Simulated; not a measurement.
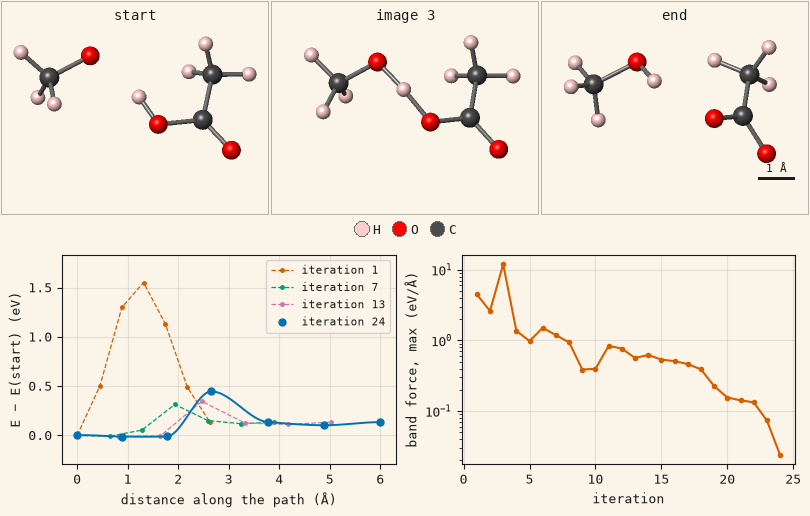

A nudged-elastic-band calculation for C$_{3}$H$_{7}$O$_{3}$ (multiplicity 2). Images are numbered from 0 (start) to 6 (end). The plot follows the band through its iterations. Style: ball-and-stick. Shown at a tilt.

These are results of UKS PBE0-D4/def2-SVP, not measurements. Settings: 5 movable images; climbing image.

Q: How did the profile develop, and is the result final?

A: The run is converged, with reservations. The band converged in 24 iterations. The largest component of the band force went from 4.5 to 0.024 eV/Å. The climbing image converged on the top of the path. The largest force component is 0.40 eV/Å at the start and 0.54 eV/Å at the end; unless such forces sit on atoms held in place, that end is no minimum, and the barrier measured from it can be far off. The first iteration put the highest image at 1.55 eV. Relative to the start the highest point is image 3 at +0.44 eV and the end lies at +0.13 eV, but the profile dips to +0.10 eV at image 5 on the way, so an end point isn't at the bottom of its valley along this path.

The run behind this (13 atoms in its input) took 11 min on 2 threads of AMD EPYC 7R13. Launch command: `dft run in.yaml --threads 2 --pin off --events-out ev --progress --plain --max-ram 31744MiB --backend cpu`. The host was shared with other jobs. The program was a development build.
